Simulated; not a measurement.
# Molecular dynamics, with input and output: AlPH6

The run: molecular dynamics of AlPH6. Method and program: UKS BHLYP/def2-SVP.

It belongs to a series of runs on one base structure; here: dynamics from the start.

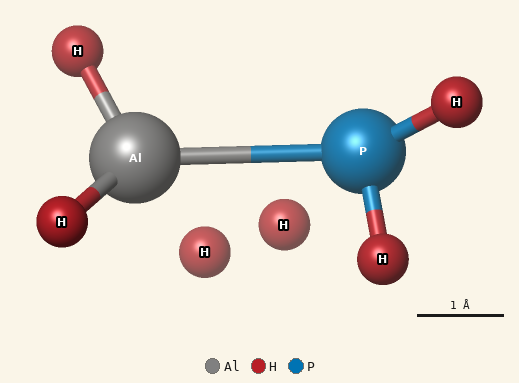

*The starting structure (ball-and-stick view, seen at a tilt). Sticks mark near contacts.*

Bond lengths as drawn: Al–H 1.55 to 1.56 Å, Al–P 2.66 Å and H–P 1.39 Å.

Input:
```yaml
crystal:
  periodic: [false, false, false]
  atoms:
    - { symbol: Al, position_ang: [-1.1117, -0.5301, -0.4978] }
    - { symbol: H, position_ang: [0.7668, -0.8033, -1.1442] }
    - { symbol: H, position_ang: [-1.8899, 0.2338, -1.5975] }
    - { symbol: H, position_ang: [-1.8456, -1.7551, 0.1245] }
    - { symbol: H, position_ang: [1.2289, -0.0406, -0.7388] }
    - { symbol: P, position_ang: [0.7308, 0.9752, 0.6908] }
    - { symbol: H, position_ang: [0.8494, 1.9445, 1.674] }
    - { symbol: H, position_ang: [1.2712, -0.0243, 1.489] }
magnetization:
  spin_polarized: true
basis:
  gaussian: { orbitals: def2-SVP }
hamiltonian:
  xc: bhlyp
md:
  timestep: 0.5
  n_steps: 150
  ensemble: nve
  temperature: 1000.0
  initial_velocities: maxwell_boltzmann
  seed: 853995
```

Hardware: 1 CPU thread, shared host.

Launched with:
```bash
dft run input.yaml --threads 1 --pin off --max-ram 2048MiB --backend cpu --events-out ev --progress --plain --runs-dir out
```

Log:
```
Error: YAML parse error: error: line 17 column 7: hamiltonian.xc: unknown variant `bhlyp`, expected one of `lda`, `lda-pw`, `pw92`, `pbe`, `pbesol`, `rpbe`, `revpbe`, `blyp`, `pbe0`, `revpbe0`, `b3lyp`, `b3lyp5`, `hse06`, `wpbeh`, `hiss`, `lc_wpbe`, `cam_b3lyp`, `hf`, `r2scan`, `r2scanh`, `r2scan0`, `r2scan50`
  --> <input>:17:7
   |
15 |   gaussian: { orbitals: def2-SVP }
16 | hamiltonian:
17 |   xc: bhlyp
   |       ^ hamiltonian.xc: unknown variant `bhlyp`, expected one of `lda`, `lda-pw`, `pw92`, `pbe`, `pbesol`, `rpbe`, `revpbe`, `blyp`, `pbe0`, `revpbe0`, `b3lyp`, `b3lyp5`, `hse06`, `wpbeh`, `hiss`, `lc_wpbe`, `cam_b3lyp`, `hf`, `r2scan`, `r2scanh`, `r2scan0`, `r2scan50`
18 | md:
19 |   timestep: 0.5
   |
```

What the run reported:

- outcome: refused by the program

Diagnosis:

The program refused the input: “YAML parse error: error: line 17 column 7: hamiltonian.xc: unknown variant `bhlyp`, expected one of `lda`, `lda-pw`, `pw92`, `pbe`, `pbesol`, `rpbe`, `revpbe`, `blyp`, `pbe0`, `revpbe0`, `b3lyp`, `b3lyp5`, `hse06`, `wpbeh`, `hiss`, `lc_wpbe`, `cam_b3lyp`, `hf`, `r2scan`, `r2scanh`, `r2scan0`, `r2scan50` --> …”

The BHLYP/def2-SVP dynamics run behind this (8 atoms in its input) lasted 0.01 s of wall time on one thread (processor not recorded). The program was a development build.
